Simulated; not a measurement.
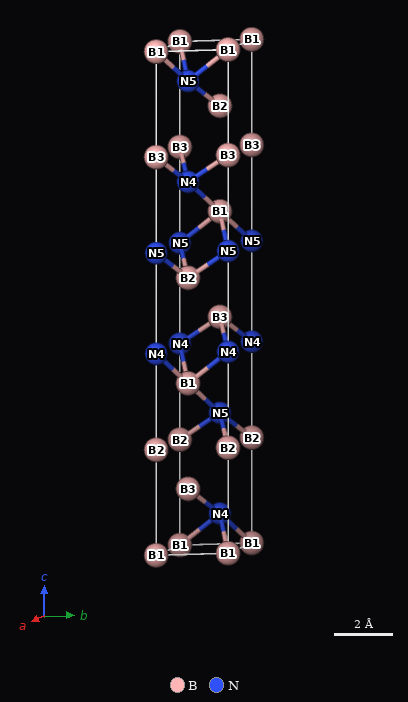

Figure 1. The input geometry (ball-and-stick view of the cell 3 times as large as that of the calculation, set on its symmetry axes, seen slightly off an axis; atoms are numbered from 1 in the order of the input). Near neighbours in the crystal (not all of them lie inside the picture): B has 6 N at 1.90 Å; B has 3 N at 1.80 Å; N has 6 B at 1.80 to 1.90 Å.

Single-point calculation, with input and output: B$_{3}$N$_{2}$

- system: B$_{3}$N$_{2}$ (R-3m, 5 atoms in the cell)
- method: DFT PBE, scalar-relativistic, plane waves, PAW, spin-polarised

The structure was made by swapping elements on the sites of another compound; it need not be a known phase. It belongs to a series of runs on one base structure; here: anti-tetradymite type (R-3m, No. 166). Figures and captions count atoms from 1; the log counts them from 0 in places.

## Input file
```yaml
crystal:
  lattice:
    - [1.2841314898, 0.7413936613, 5.952600838]
    - [-1.2841314898, 0.7413936613, 5.952600838]
    - [0.0, -1.4827873226, 5.952600838]
  atoms:
    - { symbol: B, position: [0.0, 0.0, 0.0] }
    - { symbol: B, position: [0.2095, 0.2095, 0.2095] }
    - { symbol: B, position: [0.7905, 0.7905, 0.7905] }
    - { symbol: "N", position: [0.4, 0.4, 0.4], spin: 1.0 }
    - { symbol: "N", position: [0.6, 0.6, 0.6], spin: 1.0 }
basis:
  ecutwfc: 420
kpoints:
  mp_grid: { grid: [12, 12, 12] }
hamiltonian:
  xc: pbe
scf:
  occupations: { method: gaussian, width: 0.1 }
  lower_state_search: "off"
output:
  forces: true
  stress: true
  eigenvalues: true
  populations: true
magnetization:
  spin_polarized: true
```

Hardware: 1 thread of Arm Neoverse V1, 24 GiB of memory available, shared host.

Launch command:
```bash
dft run input.yaml --threads 1 --pin off --max-ram 2560MiB --backend cpu --events-out ev --progress --plain --runs-dir out
```

## Log
```
basis.fft_grid_basis auto: the FFT boxes are laid along the combinations [[1, 0, -1], [0, 1, -1], [0, 0, 1]] of the cell's own vectors, 2.568, 2.568 and 6.135 Å long. The dense box has 18×18×45 points. Along the cell's own vectors, as sized, it would have 45×45×45, 6.25 times as many. Of the 12 symmetry operations that the crystal satisfies within crystal.symmetry.tolerance (time reversal apart; of a slab, those that keep its plane) the dense box along the cell's own vectors carries 12, and the one as laid loses 8 of those. basis.fft_grid_basis: typed keeps the cell's own vectors: state it where this run's energies or levels are differenced outside the engine with another run's, or held beside a run that keeps those vectors.
Engine: dft, aarch64-unknown-linux-gnu
Pseudopotentials: kind: paw
Pseudopotential: B, paw, valence charge 3, recommended cutoff 420 eV (normal), B.paw
Pseudopotential: N, paw, valence charge 5, recommended cutoff 420 eV (normal), N.paw
Functional definition: PBE
  parameter kappa = 0.804
  parameter beta = 0.06672455060314922
  exchange = pbe_x(kappa = kappa, mu = beta*pi^2/3)
  correlation = pbe_c(beta = beta)
Crystal: 5 atoms, lattice volume = 34.003 Å³
Basis set: ecut = 420 eV, 673 PW (Γ), FFT grids on a1−a3, a2−a3, a3, exchange–correlation on 36×36×90 points (8 copies of the dense FFT grid, shifted against one another)
Bands: 16, of which v1, the nominal top of the filled ones, is band 10 counted from 1 (9 counted from 0)
Symmetry: 12 space group operations
Space group: R-3m (ITA 166), of the structure as read, at distance tolerance 3.2e-5 Å
Magnetic group: BNS 166.97 (UNI 1327), of the structure as read, at distance tolerance 3.2e-5 Å
k-points: 189 of 1728
Non-local potential: B, projectors of the file, l = 0: 2, l = 1: 2, l = 2: 1
Non-local potential: N, projectors of the file, l = 0: 2, l = 1: 2, l = 2: 1
PAW form: soft (Blöchl's): semilocal exchange-correlation on the pseudo side does not see the compensation charge
PAW one-centre angular grid: B, 110 points (default); XC on 64 Gauss nodes
PAW one-centre angular grid: N, 110 points (default); XC on 64 Gauss nodes
Initial density: superposition of atomic densities (chi_scale 0.1, normalization cell, long waves kept (reshape's long-wave potential 0.51 eV rms))
Starting moments: Σ|m| = 2 μB on 2 of 5 sites
Initial wavefunctions: pseudopotential atomic-orbital guess
Functional: x = pbe(κ = 0.804, μ = 0.2195149727645171), c = pbe(β = 0.06672455060314922)
SCF iter   1: F=—  HF=-1231.572510 eV  |F-HF|=—  |Δ(HF+E_count)|=         —  Δρ=7.67e-2 (↑4.95e-2 ↓7.67e-2)  dr2=5.40e0  dr2_m=7.62e-1  M=0.122 μB ∫|m|=0.487 μB  β_m=0.30  ethr=3.10e-3  ⟨swp⟩=4.9  Hψ=29019  notcnv=0
preconditioner: auto → none  [metal: Δε(μ)=0.023 eV  Ē_g=13.650 eV  σ=0.100 eV  W_gap=0.13  n_scr=4 (ndim 8)  ℏωp=27.8 eV  f_vac=0.000  D(μ)=0.54/eV (n_scr^D=2)  sad-step TF]
SCF iter   2: F=—  HF=-1231.255949 eV  |F-HF|=—  |Δ(HF+E_count)|=   3.17e-1  Δρ=5.19e-2 (↑3.97e-2 ↓5.19e-2)  dr2=2.81e0  dr2_m=4.30e-1  M=0.080 μB ∫|m|=0.390 μB  β_m=0.30  ethr=3.10e-3  ⟨swp⟩=2.1  Hψ=11021  notcnv=0  defer=621
SCF iter   3: F=—  HF=-1230.962101 eV  |F-HF|=—  |Δ(HF+E_count)|=   2.94e-1  Δρ=3.07e-2 (↑2.97e-2 ↓3.07e-2)  dr2=3.92e-1  dr2_m=2.51e-1  M=0.051 μB ∫|m|=0.297 μB  β_m=0.30  ethr=3.10e-3  ⟨swp⟩=3.1  Hψ=12794  notcnv=0  defer=608
SCF iter   4: F=—  HF=-1230.974295 eV  |F-HF|=—  |Δ(HF+E_count)|=   1.22e-2  Δρ=2.24e-2 (↑2.24e-2 ↓2.20e-2)  dr2=2.87e-2  dr2_m=1.42e-1  M=0.031 μB ∫|m|=0.249 μB  β_m=0.30  ethr=2.06e-3  ⟨swp⟩=2.1  Hψ=10247  notcnv=0  defer=597
SCF iter   5: F=—  HF=-1231.015547 eV  |F-HF|=—  |Δ(HF+E_count)|=   4.13e-2  Δρ=1.67e-2 (↑1.67e-2 ↓1.57e-2)  dr2=1.45e-3  dr2_m=8.13e-2  M=0.020 μB ∫|m|=0.202 μB  β_m=0.30  ethr=1.51e-4  ⟨swp⟩=2.7  Hψ=9199  notcnv=0  defer=596
SCF iter   6: F=—  HF=-1231.037144 eV  |F-HF|=—  |Δ(HF+E_count)|=   2.16e-2  Δρ=1.23e-2 (↑1.23e-2 ↓1.23e-2)  dr2=3.77e-4  dr2_m=4.71e-2  M=0.013 μB ∫|m|=0.166 μB  β_m=0.30  ethr=7.65e-6  ⟨swp⟩=2.0  Hψ=8566  notcnv=0  defer=595
SCF iter   7: F=—  HF=-1231.049675 eV  |F-HF|=—  |Δ(HF+E_count)|=   1.25e-2  Δρ=9.50e-3 (↑9.50e-3 ↓9.31e-3)  dr2=6.68e-5  dr2_m=2.76e-2  M=0.008 μB ∫|m|=0.136 μB  β_m=0.30  ethr=1.98e-6  ⟨swp⟩=2.0  Hψ=9042  notcnv=0  defer=595
Mixer restart at iter 7: flushing history
spin-set hold released at iteration 7 (site moments contracting): the magnetisation degrees of freedom join the quasi-Newton model from the next iteration; the mixer history was flushed
SCF iter   8: F=—  HF=-1231.056898 eV  |F-HF|=—  |Δ(HF+E_count)|=   7.22e-3  Δρ=7.23e-3 (↑7.23e-3 ↓7.23e-3)  dr2=1.92e-5  dr2_m=1.63e-2  M=0.005 μB ∫|m|=0.111 μB  β_m=0.65  ethr=3.52e-7  ⟨swp⟩=2.0  Hψ=9466  notcnv=0  defer=594
SCF iter   9: F=—  HF=-1231.069142 eV  |F-HF|=—  |Δ(HF+E_count)|=   1.22e-2  Δρ=1.50e-3 (↑1.50e-3 ↓1.03e-3)  dr2=8.82e-3  dr2_m=1.49e-4  M=-0.002 μB ∫|m|=0.021 μB  β_m=0.45  ethr=1.01e-7  ⟨swp⟩=3.1  Hψ=12992  notcnv=0  defer=595
SCF iter  10: F=—  HF=-1231.067711 eV  |F-HF|=—  |Δ(HF+E_count)|=   1.43e-3  Δρ=7.46e-4 (↑7.46e-4 ↓6.60e-4)  dr2=1.23e-4  dr2_m=1.46e-4  M=-0.002 μB ∫|m|=0.019 μB  β_m=0.57  ethr=1.01e-7  ⟨swp⟩=3.0  Hψ=11481  notcnv=0  defer=596
SCF iter  11: F=—  HF=-1231.067909 eV  |F-HF|=—  |Δ(HF+E_count)|=   1.98e-4  Δρ=4.88e-4 (↑2.85e-4 ↓4.88e-4)  dr2=4.71e-5  dr2_m=3.97e-5  M=-0.001 μB ∫|m|=0.011 μB  β_m=0.61  ethr=1.01e-7  ⟨swp⟩=2.2  Hψ=9515  notcnv=0  defer=596
SCF iter  12: F=—  HF=-1231.067972 eV  |F-HF|=—  |Δ(HF+E_count)|=   6.36e-5  Δρ=1.86e-4 (↑1.86e-4 ↓1.07e-4)  dr2=1.24e-5  dr2_m=4.83e-6  M=-0.000 μB ∫|m|=0.004 μB  β_m=0.57  ethr=1.01e-7  ⟨swp⟩=2.0  Hψ=8749  notcnv=0  defer=596
SCF iter  13: F=—  HF=-1231.067980 eV  |F-HF|=—  |Δ(HF+E_count)|=   7.09e-6  Δρ=3.63e-5 (↑3.63e-5 ↓2.89e-5)  dr2=2.50e-7  dr2_m=2.87e-7  M=-0.000 μB ∫|m|=0.001 μB  β_m=0.79  ethr=6.51e-8  ⟨swp⟩=2.3  Hψ=8650  notcnv=0  defer=596
iter 14 did not close the SCF: its close was put off for a magnetic moment that had not settled (scf_convergence_deferred on its scf_iter line)
SCF iter  14: F=-1231.067980 eV  HF=-1231.067980 eV  |F-HF|=2.82e-9  |Δ(HF+E_count)|=   6.90e-7  Δρ=3.13e-6 (↑3.10e-6 ↓3.13e-6)  dr2=1.30e-9  dr2_m=2.69e-9  M=-0.000 μB ∫|m|=0.000 μB  β_m=0.83  ethr=5.26e-10  ⟨swp⟩=8.6  Hψ=29856  notcnv=0
iter 15 did not close the SCF: its close was put off for a magnetic moment that had not settled (scf_convergence_deferred on its scf_iter line)
SCF iter  15: F=-1231.067980 eV  HF=-1231.067980 eV  |F-HF|=8.59e-11  |Δ(HF+E_count)|=   5.36e-9  Δρ=5.36e-7 (↑5.36e-7 ↓4.01e-7)  dr2=2.09e-11  dr2_m=6.53e-11  M=0.000 μB ∫|m|=0.000 μB  β_m=0.90  ethr=6.86e-12  ⟨swp⟩=1.0  Hψ=16627  notcnv=0
SCF iter  16: F=-1231.067980 eV  HF=-1231.067980 eV  |F-HF|=4.32e-12  |Δ(HF+E_count)|=  1.28e-10  Δρ=1.64e-7 (↑9.66e-8 ↓1.64e-7)  dr2=3.98e-12  dr2_m=4.66e-12  M=0.000 μB ∫|m|=0.000 μB  ethr=1.00e-12  ⟨swp⟩=1.0  Hψ=16546  notcnv=0
WARN: the starting moments were not kept: the SCF closed with an absolute magnetisation of 2.5e-6 μB, where they sum to 2 μB in size (2 sites). That is at most 0.1 of that sum. Measured as dr2_m measures the in/out step, that magnetisation stands 9.8e-13 eV from none, at or under the dr2_threshold of 1.0e-7 eV: it is no larger than a step whose dr2_m would equal this threshold. The system may hold no moment; this SCF shows only that its start led to no more than that. To try another start: raise the starting moments (crystal.atoms[].spin, magnetization.per_species, magnetization.initial_magnetization, or on a non-collinear deck that types none of these the spinor_matrix: blocks that start its atoms; where the total moment is fixed, keep their sum and leave initial_magnetization as it is; typed ones take the place of any that the run laid by itself, positive ones on a crystal's lanthanoids without a Hubbard term where scf.initial_density.shell_occupations: [] is typed) or, if the notice of its spin-set hold's release reads "site moments contracting" or "site moments show no strong build", lengthen the hold (scf.mixing.spin_hold: { on: { confirm: 4 } }). Each may lead to a state that holds a moment. A second SCF, from the converged charge density, with the starting moments and any scf.initial_density.shell_occupations laid on it anew, would have followed, and was not run: the deck does not ask for one (magnetization.retry_lost_moments is false, the default). To let it run, set magnetization.retry_lost_moments: true and run the deck again, where that key's refused combinations let it; where memory then withholds it, that run's warning says so.
SCF 1 converged in 16 iterations: F = -1231.067980 eV  dr2 = 3.98e-12
  greatest PAW one-centre occupation: 0.788 electrons in one spin orbital (limit 2), on the N atom at site 4 (counted from 0), in its partial waves of l = 0
```

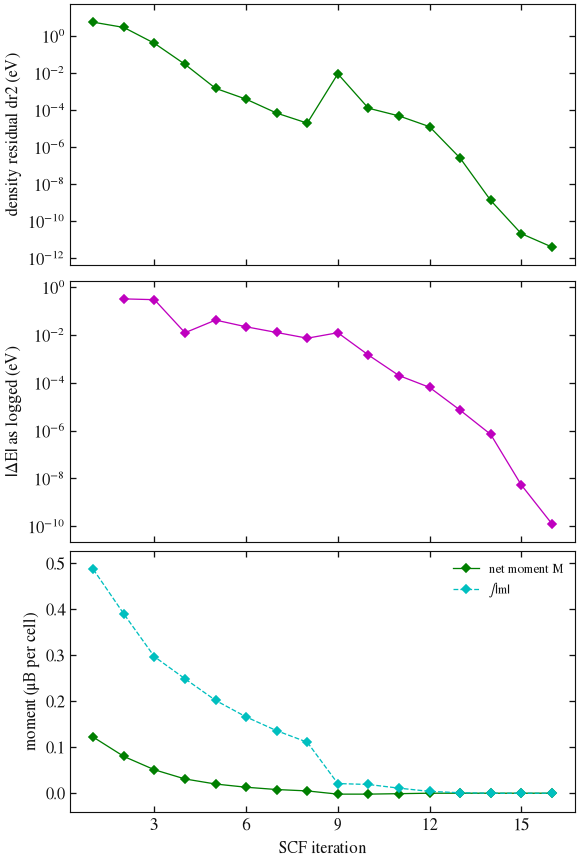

Figure 2. Convergence of the self-consistent field: density residual dr2, size of the energy change and magnetic moment against the SCF iteration. The residual comes down, with one marked jump up, by a factor of about 500, at step 9. The net moment goes from 0.1 to 0.0 μB per cell, and ∫|m| falls to zero.

```
SCF converged after 16 iterations
Magnetization: 0.0000 μB (9.5000 up, 9.5000 down)
Absolute magnetization: 0.0000 μB (∫|ρ↑−ρ↓|, with the PAW one-centre terms)
Spin contamination: 0.0000 ħ² per cell (⟨S²⟩ above its minimum at these occupations)
Per-site moments (μB) at R_I (Å): [(-1.3962321444683827e-7, 0.7844006672358808), (3.6966583087658075e-7, 0.7425957776971271), (3.6966583087178634e-7, 0.742595777697127), (-2.5305494860024816e-7, 0.742595777697127), (-2.5305494859030733e-7, 0.7425957776971271)]
Free energy (F): -1231.067980 eV
Harris-Foulkes:  -1231.067980 eV  (|F-HF|=4.32e-12)
Internal energy: -1231.066001 eV  (E = F + TS)
E sigma→0 (E₀):  -1231.066991 eV
Entropy (-TS):   -0.001979 eV (-0.396 meV/atom)
Fermi energy:    11.747409 eV
--- Per-component energies (eV) ---
  E_band       = 59.955463
  E_kinetic    = 386.586089
  E_local      = -361.723292  (includes V_loc(G=0)·N_el)
  E_nonlocal   = 124.450412
  E_hartree    = 107.451960
  E_xc         = -211.001089
  E_vxc        = -260.373533  (∫ρ·V_xc dr)
  E_paw        = -488.033222  (= ΣΔE_a)
  E_vpaw       = -43.888301  (= ΣTr[D̂ρ^β])
  E_aug_tail   = 0.000181  (compensation charges beyond the density's cutoff)
  E_ewald      = -788.797038
  E_smearing   = -0.001979  (= −TS)
  E_closure    = -0.000000  (closes the sum)
  Σ components = -1231.067980   (vs F -1231.067980, Δ=0.00e0)
--- Forces (eV/Å), atoms counted from 1 ---
  atom   1  B      0.00000000    -0.00000000     0.00000000
  atom   2  B     -0.00000000     0.00000000     1.37371020
  atom   3  B     -0.00000000    -0.00000000    -1.37371020
  atom   4  N      0.00000000     0.00000000    -0.17113739
  atom   5  N      0.00000000    -0.00000000     0.17113739
  max |Σ_I F_I| component: 2.50e-16 eV/Å
--- Stress (GPa, compression-positive) ---
      -22.869525      -0.000000      -0.000000
       -0.000000     -22.869525      -0.000000
       -0.000000      -0.000000     -70.622680
  P = ⅓ Tr σ = -38.7872 GPa (-387.872 kbar)
--- Band table (eV; the first three rows and the last of 378) ---
  k-point 0 ↑: bands = ["-9.0784", "-7.2730", "-1.8332", "5.1655", "5.4496", "10.0584", "10.0584", "10.2196", "10.2196", "16.8394", "16.8394", "17.1623", "17.1921", "17.4182", "17.4182", "20.3301"]
  k-point 1 ↑: bands = ["-8.9197", "-7.1260", "-1.6616", "5.1057", "5.7353", "9.1070", "9.6348", "9.6362", "10.1951", "15.9161", "16.3893", "16.9818", "17.4931", "18.1692", "18.2483", "20.0710"]
  k-point 2 ↑: bands = ["-8.4487", "-6.6919", "-1.1517", "5.1351", "6.2430", "7.2588", "8.0254", "8.9297", "9.7826", "14.2884", "16.1089", "16.2924", "17.9588", "18.7832", "19.1899", "19.2158"]
  k-point 188 ↓: bands = ["-8.8437", "-7.7577", "0.3167", "0.7438", "8.8164", "10.1058", "10.1058", "10.1732", "10.1732", "15.4583", "16.1789", "16.1789", "17.5166", "19.2313", "19.2313", "19.7310"]
--- Löwdin populations: 5 sites ---
  site symbol       q [e]    m [muB]
     0      B      2.5968    -0.0000
     1      B      2.8158     0.0000
     2      B      2.8158     0.0000
     3      N      5.3536    -0.0000
     4      N      5.3536    -0.0000
  spilling = 0.003392 (of n_electrons = 19.000000)
```

## File populations.tsv
```
# site	symbol	l	j	q_up	q_dn
# orbitals = lowdin
# n_electrons = 19.000000
# spilling = 0.003392
0	B	0_2S	-	0.406592	0.406592
0	B	1_2P	-	0.891811	0.891811
1	B	0_2S	-	0.411733	0.411733
1	B	1_2P	-	0.996159	0.996158
2	B	0_2S	-	0.411733	0.411733
2	B	1_2P	-	0.996159	0.996158
3	N	0_2S	-	0.701851	0.701851
3	N	1_2P	-	1.974942	1.974943
4	N	0_2S	-	0.701851	0.701851
4	N	1_2P	-	1.974942	1.974943
```

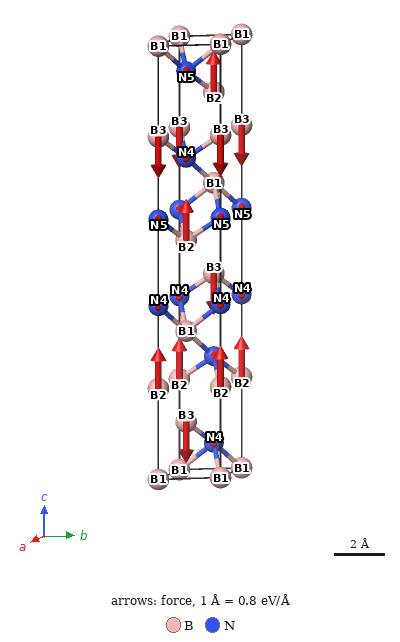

Figure 3. Forces on the atoms as red arrows (ball-and-stick view of the cell 3 times as large as that of the calculation, set on its symmetry axes, seen slightly off an axis; atoms are numbered from 1 in the order of the input). The largest act on B2, B3 (1.37 eV/Å). The geometry is not a stationary point of this energy.

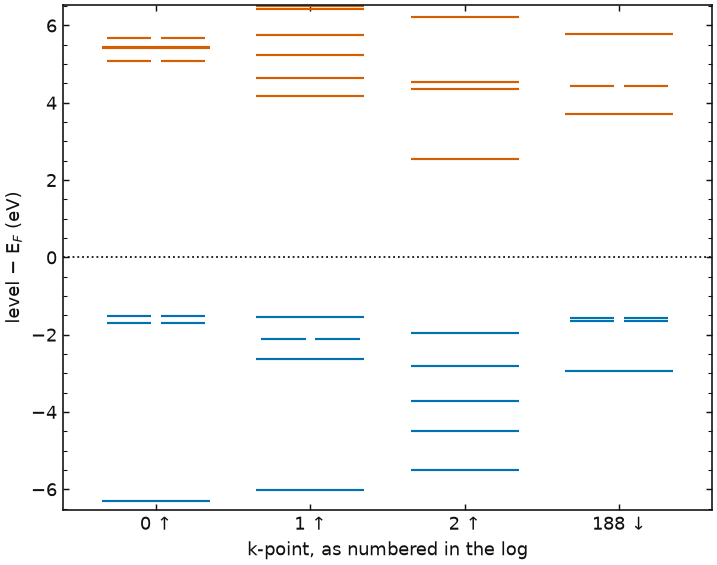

Figure 4. Kohn–Sham levels near the Fermi level (dotted) at the few k-points that the log prints; levels within 0.02 eV of each other stand side by side. The system is metallic on the full mesh.

## Key numbers

| quantity | value |
| --- | --- |
| outcome | converged |
| space group (tolerance 0.01 Å) | R-3m (166) |
| electrons treated | 19 |
| free energy | −1231.0680 eV |
| Fermi energy | 11.747 eV |
| gap on the k-point mesh | none (metallic) |
| net moment of the cell | 0.00 μB |
| integrated absolute moment | 0.00 μB |
| pressure | −38.79 GPa |
| largest force (length of the vector) | 1.374 eV/Å |
| wall time | 24 s |
| peak memory | 0.41 GiB |

## Remarks

Warnings of the run: some starting moments were not kept.
